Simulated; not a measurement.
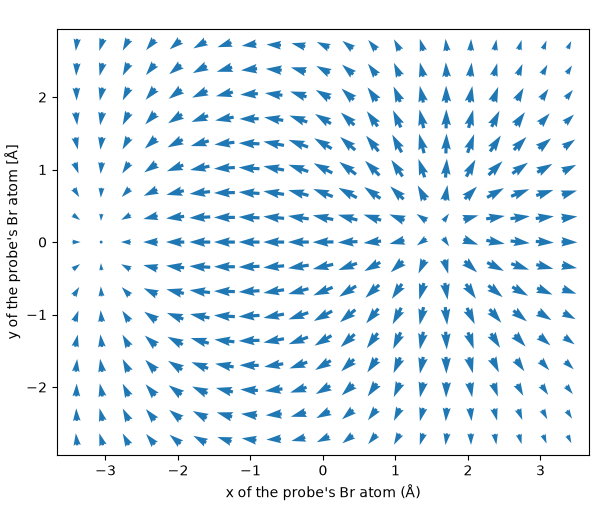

CH₃LiO (SMILES [Li][O]C) with the probe Br-. The probe is moved over a plane parallel to the molecule's main plane, 2.96 Å above it. First axis: x of the probe's Br atom. Second axis: y of the probe's Br atom. Nothing is relaxed (molecule and probe rigid). The grid has 21 × 17 points. The calculation used RHF/def2-SVPD.

In the figure: arrows along the force (downhill), their lengths compressed.

The arrows alone are given. Where is the energy lowest?

Answer. The arrows converge at x of the probe's Br atom = −3.06 Å, y of the probe's Br atom = 0.00 Å [nearest 1 Li at 3.34 Å] (read from the interpolated surface).

The energy map of the same scan:

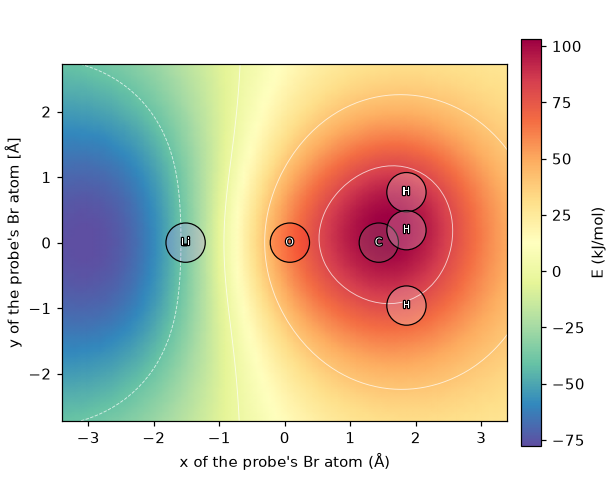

Energies are in kJ/mol, from molecule and probe far apart, each relaxed in its own basis (no counterpoise correction); between grid points the surface is interpolated.

Time and hardware: the run behind this (7 atoms in its input) took 35 min on one thread of Arm Neoverse N1. Command: `dft run input.yaml --threads 1 --pin off --max-ram 2560MiB --backend cpu --events-out ev --progress --plain --runs-dir out`. The host was shared, and the program was a development build.
